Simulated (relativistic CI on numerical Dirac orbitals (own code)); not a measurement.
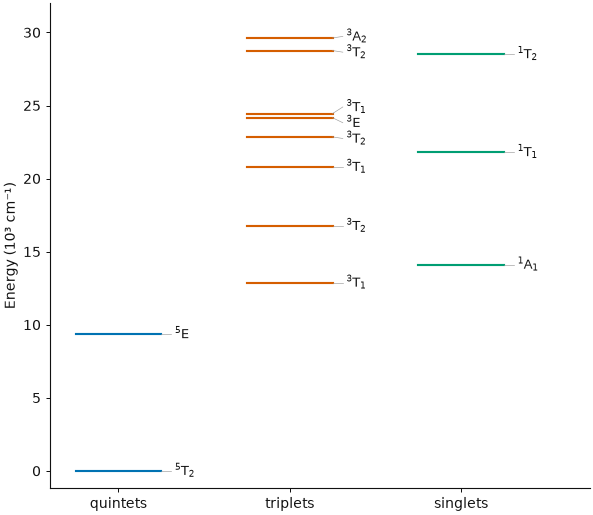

Terms of d⁶ with B = 1,040 and C = 3,910 cm⁻¹ in a field of Oh symmetry with 10Dq = 9,360 cm⁻¹. Parametric ligand-field model of a d shell (Racah B and C, crystal field, no spin-orbit coupling), computed by exact diagonalisation.

Give the ground term and the d–d bands.

Answer. The ground term is ⁵T₂, high spin, with 2.0 electrons in the e pair. Lowest spin-allowed bands: ⁵E at 9,360 cm⁻¹. Lowest spin-forbidden terms: ³T₁ at 12,900 cm⁻¹ and ¹A₁ at 14,100 cm⁻¹.
